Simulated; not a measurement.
# Work function of Fe(110)

A slab of Fe(110) between vacuum on both sides (PBE, 16 × 16 k-points in the plane). The curve is the electrostatic potential energy of an electron, averaged over planes parallel to the surface; zero is the Fermi level.

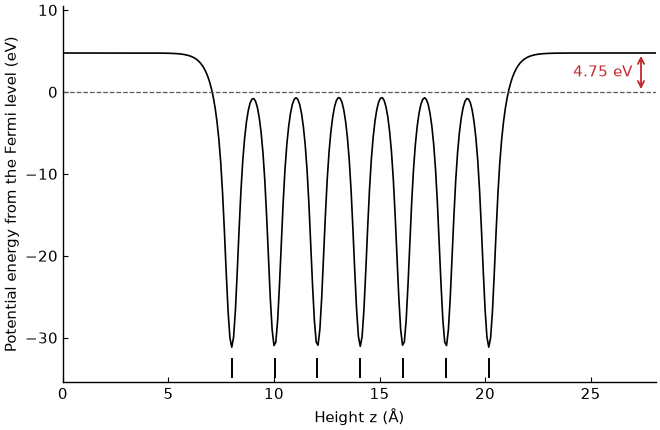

Away from the slab the potential is flat, and its height above the Fermi level is the work function: 4.75 eV on both faces. The ticks at the foot mark the seven atomic layers, 12.2 Å from the first to the last. Near the atoms the curve depends on how their cores are smoothed; only its flat parts count here. With so few layers the work function can still change by about a tenth of an eV as the slab grows.

Values given without a source come from calculations.

Measured cost: 12 min on 2 threads of Arm Neoverse V2, shared host (SCF, PBE, spin-polarised, Fe, 7 atoms, k-mesh 16×16×1, cutoff 1224.5 eV).
